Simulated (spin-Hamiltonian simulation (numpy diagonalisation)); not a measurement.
# Powder EPR of Cd⁺ at 9.6 GHz

The curve is the simulated first-derivative EPR signal of Cd⁺ (an ion with a single 5s electron) in a powder at 9.6 GHz. The parameters are chosen ones, not those of a real sample.

| parameter | value |
| --- | --- |
| electron spin S | 1/2 |
| g along x, y, z | 1.9868, 1.9910, 1.9871 |
| A(¹¹³Cd) along x, y, z (MHz) | −14150, −14150, −14150 |
| isotopes | natural |
| microwave frequency (GHz) | 9.6 |
| line width, peak to peak (mT) | 3 |

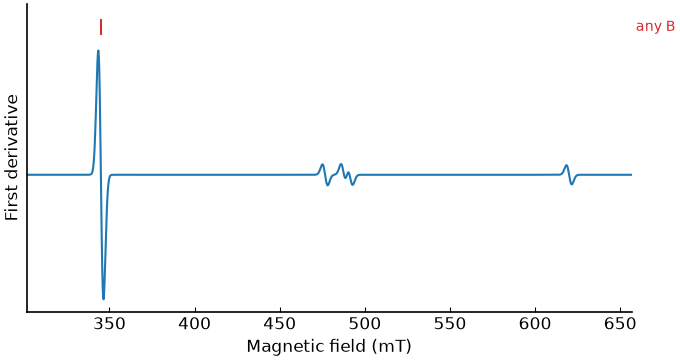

The mark above the curve shows the computed position, which hardly depends on the direction of the field, hyperfine splitting left out.

## Read from the plot

1. Where do ¹¹³Cd atoms absorb, and why not evenly on both sides of 345 mT?

## Answers

1. At 491.6 and 620.3 mT for a field along z. The hyperfine coupling of 14.2 GHz isn't small beside the microwave quantum of 9.6 GHz, so electron and nuclear spin don't follow the field separately. ¹¹¹Cd, whose coupling is 4 % smaller, absorbs at 477.0 and 487.8 mT.
